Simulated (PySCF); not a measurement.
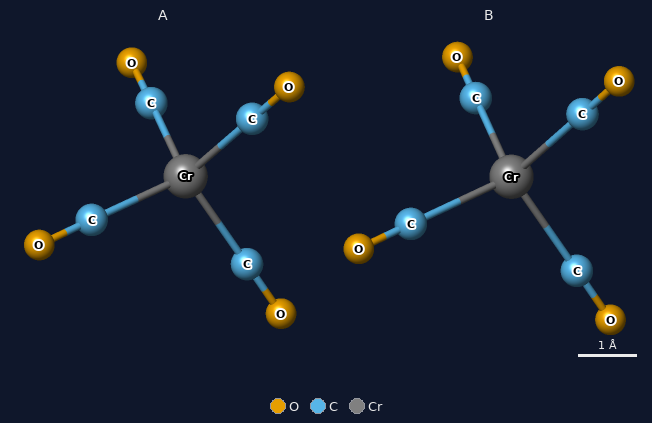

Two geometries of CrC4O4 (charge +1, multiplicity 6), drawn at one scale. One is the start of a relaxation, the other its converged end. A ball-and-stick model, seen from a free direction.

Computed with PBE0-D3(BJ)/def2-SVP geometry optimisation, gas phase in PySCF. 

### Which one is relaxed?

Structure B is the relaxed one. The start comes from GFN2-xTB. After 4 geometry steps the energy has fallen by 29.3 kJ/mol. The largest force component goes from 1.4 to 0.0085 eV/Å. A C atom moves most after the best rigid fit: 0.16 Å. By element the largest moves are C 0.16 Å, O 0.15 Å, Cr 0.01 Å. Near-neighbour distances that change, for instance: C–Cr 2.018 → 2.163 Å, C–O 1.129 → 1.122 Å.

Timing: the PBE0-D3(BJ)/def2-SVP geometry optimisation behind this (9 atoms in its input) needed 88 s of wall time on one thread (processor not recorded).
